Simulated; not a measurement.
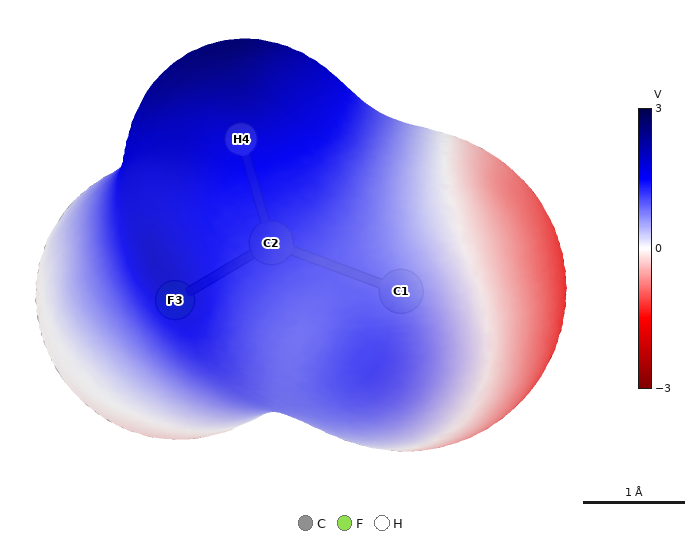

The picture shows: C₂HF (SMILES [C]=CF) (triplet). The molecular electrostatic potential painted on the density surface at 0.004 e/bohr³, seen at a tilt; red is negative and blue positive.

Geometry: BLYP-D3(BJ)/def2-SVP.

Level of theory: isolated molecule in a Gaussian basis; Kohn-Sham density functional theory, functional PBE0.

The calculation's input:

```
basis:
  gaussian: {orbitals: def2-TZVPD}
crystal:
  periodic: [false, false, false]
  atoms:
    - {symbol: C, position_ang: [-0.235943, -0.482193, -0.466278]}
    - {symbol: C, position_ang: [0.417830, 0.677061, -0.110563]}
    - {symbol: F, position_ang: [0.485825, 1.110092, 1.168441]}
    - {symbol: H, position_ang: [0.661959, 1.499917, -0.816389]}
total_charge: 0
output: {forces: true, orbitals: {seedname: orbitals}}
hamiltonian: {xc: pbe0}
magnetization: {spin_polarized: true, initial_magnetization: 2}
```

Run with:

```sh
dft run input.yaml --threads 1 --pin off --max-ram 2610MiB --events-out events.jsonl --progress --plain --runs-dir runs
```

**Describe the electrostatic potential map.**

The most negative region (about −1.3 V, or −30 kcal/mol for a unit charge) lies over C1, the most positive (about +2.6 V, or +60 kcal/mol for a unit charge) over H4.

**How polar is the molecule by this calculation?**

Its dipole moment is 2.12 D.

Timing: the run behind this (4 atoms in its input) took 19 s of wall time on one thread of AMD EPYC (Zen 3). The host was shared, so the time is rough. The program was a development build.
